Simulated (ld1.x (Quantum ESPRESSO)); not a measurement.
# In: generating and testing a PAW potential, part 2 of 2

Do these settings give a usable potential? It is generated, then checked for transferability, scattering, ghosts and hardness.

ld1.x (Quantum ESPRESSO) 7.5; PBE, scalar-relativistic. The steps go on from the part before.

### 3 Transferability test

File In.test.in:

```
 &input
   title='In', zed=49., rel=1, dft='PBE', iswitch=2,
   config='[Kr] 4d10 4f-2 5s2 5p1'
 /
 &test
   file_pseudo='In.UPF', nconf=8,
   configts(1)='4s2 4p6 4d10 5s2 5p1',
   configts(2)='4s2 4p6 4d10 5s2 5p0',
   configts(3)='4s2 4p6 4d10 5s1 5p0',
   configts(4)='4s2 4p6 4d10 5s0 5p0',
   configts(5)='4s2 4p5 4d10 5s2 5p1',
   configts(6)='4s2 4p6 4d10 5s1 5p1',
   configts(7)='4s2 4p6 4d10 5s0 5p3',
   configts(8)='4s2 4p6 4d10 5s2 5p1.3'
 /
```

On the command line:

```bash
$ ld1.x < In.test.in > In.test.out
```

In.test.out, the pseudopotential blocks:

```text
     ---------------------- Testing the pseudopotential ----------------------

     In
     scalar relativistic calculation

     atomic number is 49.00   valence charge is 21.00
     dft =SLA  PW   PBX  PBC   lsd =0 sic =0 latt =0  beta=0.20 tr2=1.0E-14
     mesh =1241 r(mesh) = 100.30140 xmin = -7.00 dx = 0.01250

     n l     nl             e AE (Ry)        e PS (Ry)    De AE-PS (Ry)
     1 0     4S   1( 2.00)       -8.79479       -8.79470       -0.00009
     2 1     4P   1( 6.00)       -5.74245       -5.74237       -0.00008
     3 2     4D   1(10.00)       -1.36879       -1.36874       -0.00004
     2 0     5S   1( 2.00)       -0.60349       -0.60348       -0.00001
     3 1     5P   1( 1.00)       -0.18511       -0.18509       -0.00001

     eps = 3.8E-15  iter =  6

     Etot =  -11763.278081 Ry,   -5881.639040 Ha, -160047.551690 eV
     Etotps =  -658.185481 Ry,    -329.092740 Ha,   -8955.069671 eV

     Ekin =     500.027996 Ry,     250.013998 Ha,    6803.227468 eV
     Encl =   -1163.518753 Ry,    -581.759377 Ha,  -15830.479103 eV
     Ehrt =     324.303085 Ry,     162.151543 Ha,    4412.368256 eV
     Ecxc =    -318.997809 Ry,    -159.498904 Ha,   -4340.186293 eV
     (Ecc =     -67.144406 Ry,     -33.572203 Ha,    -913.546186 eV)

     ---------------------- End of pseudopotential test ----------------------

     ---------------------- Testing the pseudopotential ----------------------

     In
     scalar relativistic calculation

     atomic number is 49.00   valence charge is 21.00
     dft =SLA  PW   PBX  PBC   lsd =0 sic =0 latt =0  beta=0.20 tr2=1.0E-14
     mesh =1241 r(mesh) = 100.30140 xmin = -7.00 dx = 0.01250

     n l     nl             e AE (Ry)        e PS (Ry)    De AE-PS (Ry)
     1 0     4S   1( 2.00)       -9.34337       -9.34334       -0.00003
     2 1     4P   1( 6.00)       -6.29136       -6.29132       -0.00004
     3 2     4D   1(10.00)       -1.91631       -1.91630       -0.00001
     2 0     5S   1( 2.00)       -1.09694       -1.09693       -0.00001
     3 1     5P   1( 0.00)       -0.61969       -0.61966       -0.00003

     eps = 7.3E-16  iter = 11

     Etot =  -11762.883901 Ry,   -5881.441951 Ha, -160042.188603 eV
     Etotps =  -657.791226 Ry,    -328.895613 Ha,   -8949.705565 eV
     dEtot_ae =       0.394180 Ry
     dEtot_ps =       0.394255 Ry,   Delta E=      -0.000075 Ry

     Ekin =     499.600970 Ry,     249.800485 Ha,    6797.417480 eV
     Encl =   -1151.872440 Ry,    -575.936220 Ha,  -15672.022935 eV
     Ehrt =     313.137792 Ry,     156.568896 Ha,    4260.456707 eV
     Ecxc =    -318.657549 Ry,    -159.328774 Ha,   -4335.556817 eV
     (Ecc =     -67.144406 Ry,     -33.572203 Ha,    -913.546186 eV)

     ---------------------- End of pseudopotential test ----------------------

     ---------------------- Testing the pseudopotential ----------------------

     In
     scalar relativistic calculation

     atomic number is 49.00   valence charge is 21.00
     dft =SLA  PW   PBX  PBC   lsd =0 sic =0 latt =0  beta=0.20 tr2=1.0E-14
     mesh =1241 r(mesh) = 100.30140 xmin = -7.00 dx = 0.01250

     n l     nl             e AE (Ry)        e PS (Ry)    De AE-PS (Ry)
     1 0     4S   1( 2.00)      -10.12208      -10.12209        0.00001
     2 1     4P   1( 6.00)       -7.06995       -7.06996        0.00000
     3 2     4D   1(10.00)       -2.68486       -2.68488        0.00002
     2 0     5S   1( 1.00)       -1.73982       -1.73982       -0.00000
     3 1     5P   1( 0.00)       -1.19185       -1.19183       -0.00002

     eps = 2.5E-16  iter = 12

     Etot =  -11761.470178 Ry,   -5880.735089 Ha, -160022.953921 eV
     Etotps =  -656.377257 Ry,    -328.188628 Ha,   -8930.467527 eV
     dEtot_ae =       1.807903 Ry
     dEtot_ps =       1.808224 Ry,   Delta E=      -0.000322 Ry

     Ekin =     498.129107 Ry,     249.064554 Ha,    6777.391766 eV
     Encl =   -1134.484422 Ry,    -567.242211 Ha,  -15435.446897 eV
     Ehrt =     298.098335 Ry,     149.049167 Ha,    4055.834462 eV
     Ecxc =    -318.120277 Ry,    -159.060138 Ha,   -4328.246859 eV
     (Ecc =     -67.144406 Ry,     -33.572203 Ha,    -913.546186 eV)

     ---------------------- End of pseudopotential test ----------------------

     ---------------------- Testing the pseudopotential ----------------------

     In
     scalar relativistic calculation

     atomic number is 49.00   valence charge is 21.00
     dft =SLA  PW   PBX  PBC   lsd =0 sic =0 latt =0  beta=0.20 tr2=1.0E-14
     mesh =1241 r(mesh) = 100.30140 xmin = -7.00 dx = 0.01250

     n l     nl             e AE (Ry)        e PS (Ry)    De AE-PS (Ry)
     1 0     4S   1( 2.00)      -10.97255      -10.97257        0.00002
     2 1     4P   1( 6.00)       -7.91933       -7.91935        0.00002
     3 2     4D   1(10.00)       -3.51966       -3.51967        0.00001
     2 0     5S   1( 0.00)       -2.43012       -2.43012       -0.00000
     3 1     5P   1( 0.00)       -1.81351       -1.81350       -0.00001

     eps = 4.4E-15  iter =  9

     Etot =  -11759.388675 Ry,   -5879.694338 Ha, -159994.633626 eV
     Etotps =  -654.295386 Ry,    -327.147693 Ha,   -8902.142240 eV
     dEtot_ae =       3.889406 Ry
     dEtot_ps =       3.890094 Ry,   Delta E=      -0.000689 Ry

     Ekin =     495.945751 Ry,     247.972875 Ha,    6747.685693 eV
     Encl =   -1115.132414 Ry,    -557.566207 Ha,  -15172.149417 eV
     Ehrt =     282.450014 Ry,     141.225007 Ha,    3842.928212 eV
     Ecxc =    -317.558737 Ry,    -158.779369 Ha,   -4320.606728 eV
     (Ecc =     -67.144406 Ry,     -33.572203 Ha,    -913.546186 eV)

     ---------------------- End of pseudopotential test ----------------------

     ---------------------- Testing the pseudopotential ----------------------

     In
     scalar relativistic calculation

     atomic number is 49.00   valence charge is 21.00
     dft =SLA  PW   PBX  PBC   lsd =0 sic =0 latt =0  beta=0.20 tr2=1.0E-14
     mesh =1241 r(mesh) = 100.30140 xmin = -7.00 dx = 0.01250

     n l     nl             e AE (Ry)        e PS (Ry)    De AE-PS (Ry)
     1 0     4S   1( 2.00)       -9.96024       -9.96000       -0.00024
     2 1     4P   1( 5.00)       -6.88032       -6.88020       -0.00012
     3 2     4D   1(10.00)       -2.41876       -2.41857       -0.00018
     2 0     5S   1( 2.00)       -1.28665       -1.28663       -0.00002
     3 1     5P   1( 1.00)       -0.74777       -0.74780        0.00003

     eps = 9.7E-16  iter = 22

     Etot =  -11756.985579 Ry,   -5878.492790 Ha, -159961.937845 eV
     Etotps =  -651.889278 Ry,    -325.944639 Ha,   -8869.405470 eV
     dEtot_ae =       6.292502 Ry
     dEtot_ps =       6.296203 Ry,   Delta E=      -0.003701 Ry

     Ekin =     492.572533 Ry,     246.286267 Ha,    6701.790729 eV
     Encl =   -1129.809531 Ry,    -564.904765 Ha,  -15371.841765 eV
     Ehrt =     302.905340 Ry,     151.452670 Ha,    4121.237097 eV
     Ecxc =    -317.557620 Ry,    -158.778810 Ha,   -4320.591531 eV
     (Ecc =     -67.144406 Ry,     -33.572203 Ha,    -913.546186 eV)

     ---------------------- End of pseudopotential test ----------------------

     ---------------------- Testing the pseudopotential ----------------------

     In
     scalar relativistic calculation

     atomic number is 49.00   valence charge is 21.00
     dft =SLA  PW   PBX  PBC   lsd =0 sic =0 latt =0  beta=0.20 tr2=1.0E-14
     mesh =1241 r(mesh) = 100.30140 xmin = -7.00 dx = 0.01250

     n l     nl             e AE (Ry)        e PS (Ry)    De AE-PS (Ry)
     1 0     4S   1( 2.00)       -9.46374       -9.46366       -0.00008
     2 1     4P   1( 6.00)       -6.41155       -6.41149       -0.00006
     3 2     4D   1(10.00)       -2.03142       -2.03138       -0.00004
     2 0     5S   1( 1.00)       -1.16920       -1.16919       -0.00001
     3 1     5P   1( 1.00)       -0.67724       -0.67723       -0.00001

     eps = 2.3E-15  iter = 12

     Etot =  -11762.399329 Ry,   -5881.199664 Ha, -160035.595654 eV
     Etotps =  -657.306593 Ry,    -328.653297 Ha,   -8943.111792 eV
     dEtot_ae =       0.878752 Ry
     dEtot_ps =       0.878888 Ry,   Delta E=      -0.000135 Ry

     Ekin =     499.140431 Ry,     249.570215 Ha,    6791.151526 eV
     Encl =   -1148.763064 Ry,    -574.381532 Ha,  -15629.717721 eV
     Ehrt =     310.843045 Ry,     155.421523 Ha,    4229.235086 eV
     Ecxc =    -318.527005 Ry,    -159.263503 Ha,   -4333.780684 eV
     (Ecc =     -67.144406 Ry,     -33.572203 Ha,    -913.546186 eV)

     ---------------------- End of pseudopotential test ----------------------

     ---------------------- Testing the pseudopotential ----------------------

     In
     scalar relativistic calculation

     atomic number is 49.00   valence charge is 21.00
     dft =SLA  PW   PBX  PBC   lsd =0 sic =0 latt =0  beta=0.20 tr2=1.0E-14
     mesh =1241 r(mesh) = 100.30140 xmin = -7.00 dx = 0.01250

     n l     nl             e AE (Ry)        e PS (Ry)    De AE-PS (Ry)
     1 0     4S   1( 2.00)       -9.03134       -9.03118       -0.00016
     2 1     4P   1( 6.00)       -5.97880       -5.97868       -0.00012
     3 2     4D   1(10.00)       -1.59542       -1.59532       -0.00009
     2 0     5S   1( 0.00)       -0.73951       -0.73949       -0.00001
     3 1     5P   1( 3.00)       -0.28182       -0.28181       -0.00001

     eps = 5.3E-16  iter = 12

     Etot =  -11762.399986 Ry,   -5881.199993 Ha, -160035.604596 eV
     Etotps =  -657.307283 Ry,    -328.653641 Ha,   -8943.121179 eV
     dEtot_ae =       0.878095 Ry
     dEtot_ps =       0.878198 Ry,   Delta E=      -0.000103 Ry

     Ekin =     499.157121 Ry,     249.578560 Ha,    6791.378605 eV
     Encl =   -1157.432659 Ry,    -578.716329 Ha,  -15747.673563 eV
     Ehrt =     319.741399 Ry,     159.870700 Ha,    4350.303358 eV
     Ecxc =    -318.773144 Ry,    -159.386572 Ha,   -4337.129579 eV
     (Ecc =     -67.144406 Ry,     -33.572203 Ha,    -913.546186 eV)

     ---------------------- End of pseudopotential test ----------------------

     ---------------------- Testing the pseudopotential ----------------------

     In
     scalar relativistic calculation

     atomic number is 49.00   valence charge is 21.00
     dft =SLA  PW   PBX  PBC   lsd =0 sic =0 latt =0  beta=0.20 tr2=1.0E-14
     mesh =1241 r(mesh) = 100.30140 xmin = -7.00 dx = 0.01250

     n l     nl             e AE (Ry)        e PS (Ry)    De AE-PS (Ry)
     1 0     4S   1( 2.00)       -8.66355       -8.66345       -0.00009
     2 1     4P   1( 6.00)       -5.61114       -5.61106       -0.00008
     3 2     4D   1(10.00)       -1.23747       -1.23743       -0.00004
     2 0     5S   1( 2.00)       -0.48053       -0.48053       -0.00001
     3 1     5P   1( 1.30)       -0.07809       -0.07808       -0.00001

     eps = 2.5E-15  iter =  8

     Etot =  -11763.317192 Ry,   -5881.658596 Ha, -160048.083822 eV
     Etotps =  -658.224594 Ry,    -329.112297 Ha,   -8955.601825 eV
     dEtot_ae =      -0.039111 Ry
     dEtot_ps =      -0.039113 Ry,   Delta E=       0.000002 Ry

     Ekin =     500.065926 Ry,     250.032963 Ha,    6803.743528 eV
     Encl =   -1166.273005 Ry,    -583.136502 Ha,  -15867.952600 eV
     Ehrt =     327.059355 Ry,     163.529678 Ha,    4449.869219 eV
     Ecxc =    -319.076870 Ry,    -159.538435 Ha,   -4341.261972 eV
     (Ecc =     -67.144406 Ry,     -33.572203 Ha,    -913.546186 eV)

     ---------------------- End of pseudopotential test ----------------------
```

The tests as a table, with energies relative to 4s2 4p6 4d10 5s2 5p1.

| valence configuration | charge | ΔE all-electron (eV) | error AE − PS (meV) |
| --- | --- | --- | --- |
| 4s2 4p6 4d10 5s2 5p0 | +1 | 5.363 | -1.0 |
| 4s2 4p6 4d10 5s1 5p0 | +2 | 24.598 | -4.4 |
| 4s2 4p6 4d10 5s0 5p0 | +3 | 52.918 | -9.4 |
| 4s2 4p5 4d10 5s2 5p1 | +1 | 85.614 | -50 |
| 4s2 4p6 4d10 5s1 5p1 | +1 | 11.956 | -1.8 |
| 4s2 4p6 4d10 5s0 5p3 | 0 | 11.947 | -1.4 |
| 4s2 4p6 4d10 5s2 5p1.3 | -0.3 | -0.532 | 0.0 |

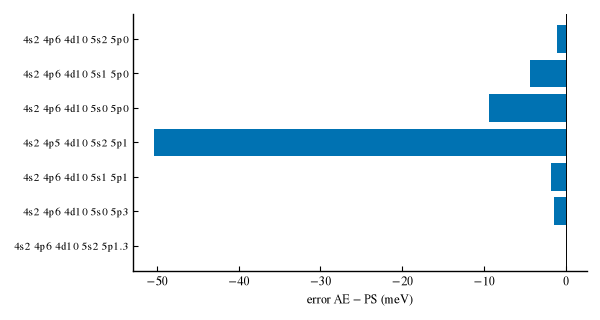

Error of the potential in each test configuration.

### 4 Scattering by logarithmic derivatives

Taken from the files of the generation run. The phase is arctan(r·u′/u) with u = r·R, unwrapped, with energies in Ry. A pole is an energy at which the radial function vanishes at the test radius. The pseudo phase is shifted by a multiple of π to meet the all-electron one at the reference energy. Levels narrower than the energy grid can be missing from the poles. The last column is the largest difference on the grid between −1 and +1 Ry.

| channel | radius (bohr) | reference (Ry) | poles AE | poles PS | window around the reference with phases within 0.05 rad (Ry) | largest difference near zero (rad) |
| --- | --- | --- | --- | --- | --- | --- |
| s | 1.69 | -0.60 | -8.51 | -8.51 | the whole range | 0.002 |
| p | 1.69 | -0.19 | -5.24 | -5.23 | the whole range | 0.000 |
| d | 1.69 | -1.37 | -0.12 | -0.12 | the whole range | 0.000 |
| f | 1.69 | 0.15 | none | none | the whole range | 0.000 |

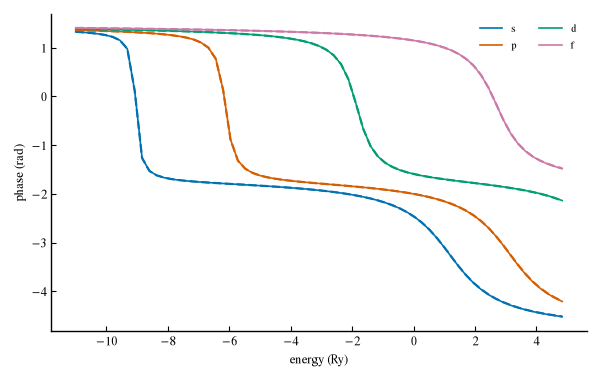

Phases by channel: all-electron solid, pseudo dashed.

### 5 Cutoff and ghost test in a Bessel basis

A separate test, outside the generator: the pseudo-atom's Hamiltonian at the reference potential is diagonalised in spherical Bessel functions j_l(qr) that vanish at 20 bohr, with q² up to the cutoff.

All-electron valence levels (Ry): 4s -8.7948, 5s -0.6035, 4p -5.7424, 5p -0.1851, 4d -1.3688. The lowest levels of each channel (Ry) by cutoff; the last column sums, over occupied levels, occupation times the distance from the level at 400 Ry. A positive value at high cutoff is not a bound level.

| cutoff (Ry) | s #1 | s #2 | p #1 | p #2 | d #1 | f #1 | Σ f·Δε (mRy) |
| --- | --- | --- | --- | --- | --- | --- | --- |
| 8 | -8.2538 | -0.4110 | -3.1448 | -0.0675 | 0.0196 | 0.0989 | 31056.3 |
| 21 | -8.7876 | -0.5500 | -5.4093 | -0.1505 | -0.4371 | 0.0989 | 11473.2 |
| 45 | -8.7946 | -0.6029 | -5.7393 | -0.1802 | -1.1313 | 0.0989 | 2402.1 |
| 80 | -8.7948 | -0.6035 | -5.7422 | -0.1850 | -1.3560 | 0.0989 | 131.1 |
| 110 | -8.7948 | -0.6035 | -5.7424 | -0.1851 | -1.3683 | 0.0989 | 7.2 |
| 140 | -8.7948 | -0.6035 | -5.7425 | -0.1851 | -1.3685 | 0.0989 | 4.8 |
| 200 | -8.7948 | -0.6035 | -5.7425 | -0.1851 | -1.3689 | 0.0989 | 0.8 |
| 260 | -8.7948 | -0.6035 | -5.7425 | -0.1851 | -1.3689 | 0.0989 | 0.4 |
| 400 | -8.7948 | -0.6035 | -5.7425 | -0.1851 | -1.3689 | 0.0989 | 0.0 |

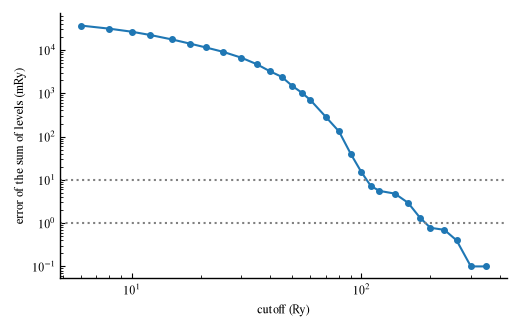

Occupation-weighted error of the valence levels against the cutoff; the dotted lines mark 10 and 1 mRy.

The sum stays within 10 mRy from 110 Ry and within 1 mRy from 200 Ry. The sum leaves out empty levels, which can need more. Ghost test: no level below the all-electron spectrum of its channel (s, p, d, f tested).

### 6 Summary of results

This closing draws on all 2 parts.

| quantity | value |
| --- | --- |
| cutoffs for 10 and 1 mRy, occupied levels | 110 Ry and 200 Ry |
| bound ghosts | none found |
| largest test error (AE − PS) | -50 meV, for 4s2 4p5 4d10 5s2 5p1 |
| largest phase difference near zero energy, channels read | 0.002 rad |
| lowest eigenvalue of the overlap (Bessel basis) | 0.020 (p) |
| density cutoff estimated by the generator | 565 Ry |

**Reading.** By total energies transferability is fair: the largest error is 50 meV on 85.6 eV, for 4s2 4p5 4d10 5s2 5p1. That test lies far up in energy; among those under 40 eV, nearer to bonding, the largest error is 4.4 meV. The potential is hard: the looser tolerance needs 110 Ry. The slowest occupied level is 4d: taken alone it needs 110 Ry to come within 1 mRy, against 70 Ry for 5p. It is free of bound ghosts as far as tested. Near zero energy the phases of the channels with partial waves agree within 0.002 rad. These are tests on the free atom; a crystal test is still owed.

The calculation behind this needed 1.8 s of wall time on one thread of Arm Neoverse V2. The machine was shared with other jobs.
